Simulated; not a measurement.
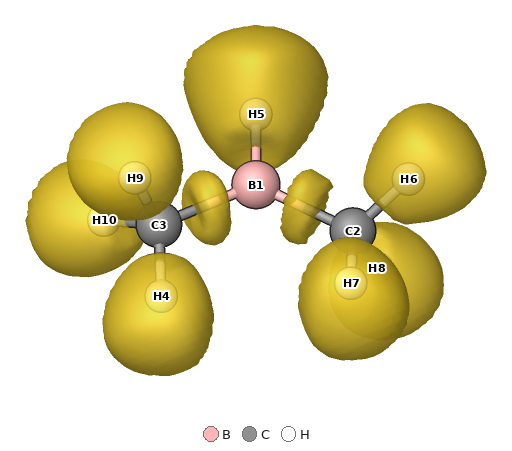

The picture shows: C2H7B. Isosurface of the ELF at 0.85 (yellow), seen at a tilt. Only the valence region is drawn (cores and ρ < 0.01 e/Å³ removed).

These are results of an electronic-structure code, RKS PBE0-D4/6-31G*, not measurements.

Input file:

```
crystal:
  periodic: [false, false, false]
  atoms:
    - { symbol: B, position_ang: [-0.591049, 0.163868, -0.420467] }
    - { symbol: C, position_ang: [0.628478, 1.118641, -0.098788] }
    - { symbol: C, position_ang: [-0.435632, -1.209187, 0.294293] }
    - { symbol: H, position_ang: [0.636825, -1.216537, 0.454856] }
    - { symbol: H, position_ang: [-1.472532, 0.45756, -1.184364] }
    - { symbol: H, position_ang: [0.486255, 2.187915, -0.293451] }
    - { symbol: H, position_ang: [1.002115, 0.98586, 0.926055] }
    - { symbol: H, position_ang: [1.445506, 0.786992, -0.763595] }
    - { symbol: H, position_ang: [-0.898829, -1.164879, 1.294915] }
    - { symbol: H, position_ang: [-0.801137, -2.110233, -0.209454] }
basis:
  gaussian: { orbitals: "6-31G*" }
hamiltonian:
  xc: pbe0
  dispersion: d4
relax:
  f_tol: 0.03
  max_steps: 50
output:
  orbitals: {}
```

Launched as:

```sh
dft run input.yaml --threads 1 --pin off --max-ram 2048MiB --backend cpu --events-out ev --progress --plain --runs-dir out
```

The fields are those of the relaxed geometry.

> Describe the localisation domains.

The surface consists of two regions between bonded B–C atoms (shared pairs) and seven regions around hydrogen nuclei. Profiles from the grid: C–B (1.57 Å): the ELF peaks at about 1 between the atoms (localised, covalent bonding). C–H (1.10 Å): the ELF climbs to about 1 towards the hydrogen, as it does in any bond to H (an ordinary covalent bond to hydrogen).

Cost: the PBE0-D4/6-31G* relaxation behind this (10 atoms in its input) took 36 s on one thread of Intel Xeon at 2.7 GHz, with a peak memory of 0.13 GiB. The host was shared, and the program was a development build.
